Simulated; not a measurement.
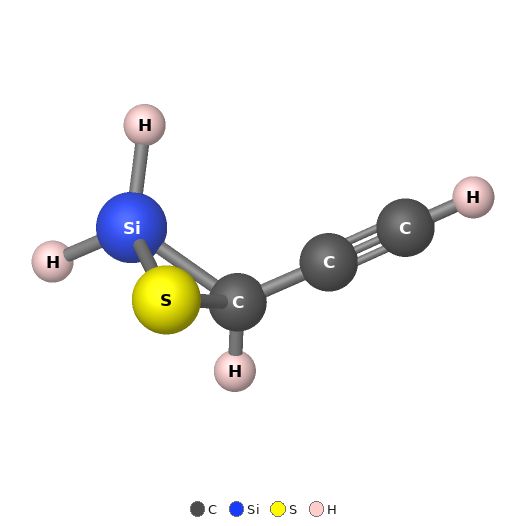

The structure as it stands in the input.

Input file:

```yaml
crystal:
  periodic: [false, false, false]
  atoms:
    - {symbol: C, position_ang: [-0.265725, 2.286705, 0.530067]}
    - {symbol: C, position_ang: [-0.012484, 1.247729, -0.019227]}
    - {symbol: C, position_ang: [0.268778, 0.007574, -0.663308]}
    - {symbol: Si, position_ang: [-0.125065, -1.614345, 0.154135]}
    - {symbol: S, position_ang: [1.814737, -0.898948, -0.093257]}
    - {symbol: H, position_ang: [-0.483929, 3.208583, 1.014331]}
    - {symbol: H, position_ang: [0.212687, 0.039381, -1.748825]}
    - {symbol: H, position_ang: [-0.584146, -2.739475, -0.689089]}
    - {symbol: H, position_ang: [-0.736253, -1.583504, 1.497874]}
basis:
  gaussian: {orbitals: "6-31G*"}
hamiltonian: {xc: {name: revPBE}, dispersion: d4}
md: {timestep: 0.5 fs, n_steps: 50, ensemble: nvt_langevin, temperature: 1000, initial_velocities: maxwell_boltzmann, friction: 0.01, seed: 749}
```

It was started with:

```sh
dft run in.yaml --threads 2 --pin off --events-out ev --progress --plain --max-ram 4352MiB
```

Output (its end):

```
mean field -21880.95999659 eV, -804.1104484275 hartree, gradient 2.7e-5 eV, S^2 0.000000; 1 other end points of the search recorded, 0 dependent functions left out
the calculation of the forces begins
reference -21880.96003989 eV, -804.1104500186 hartree; 26, 26 occupied and 65, 65 virtual orbitals, 1077 factors
md step    50: t =    25.00 fs  T =   748.3 K  F+E_penalty+E_count = -21881.64841053 eV  E_kin = 0.870524 eV  (30 SCF iters, 3 dispersion substeps)
Total energy: -21881.64845383 eV, -804.1357487641 hartree
Atom 0 at    -0.501946     2.362657     0.264759 Å, force    -1.500928     3.418878     1.452826 eV/Å
Atom 1 at     0.022597     1.284273     0.141099 Å, force     0.084173    -2.013877    -1.572206 eV/Å
Atom 2 at     0.252167     0.118898    -0.654093 Å, force     1.036332    -1.831160     1.603005 eV/Å
Atom 3 at    -0.100938    -1.690697     0.050693 Å, force     0.291156     2.137019     0.631146 eV/Å
Atom 4 at     1.857442    -0.885070    -0.051441 Å, force    -0.160630    -0.071345    -0.259427 eV/Å
Atom 5 at    -0.978984     3.292898     0.617246 Å, force     0.548881    -0.781477    -0.339154 eV/Å
Atom 6 at     0.339360     0.278592    -1.715300 Å, force    -0.082943     0.077391    -0.658696 eV/Å
Atom 7 at    -0.476371    -2.751444    -0.892878 Å, force    -0.288051    -0.409682    -0.126619 eV/Å
Atom 8 at    -0.737452    -1.517833     1.440835 Å, force     0.072011    -0.525748    -0.730875 eV/Å
Dipole moment:    -0.465987    -0.114148    -0.090686 e Å
```

The run converged.

The run behind this (9 atoms in its input) took 70 s (wall time) on 2 threads of Intel Xeon at 2.8 GHz. The host was shared, so the time is rough. The program was a development build.
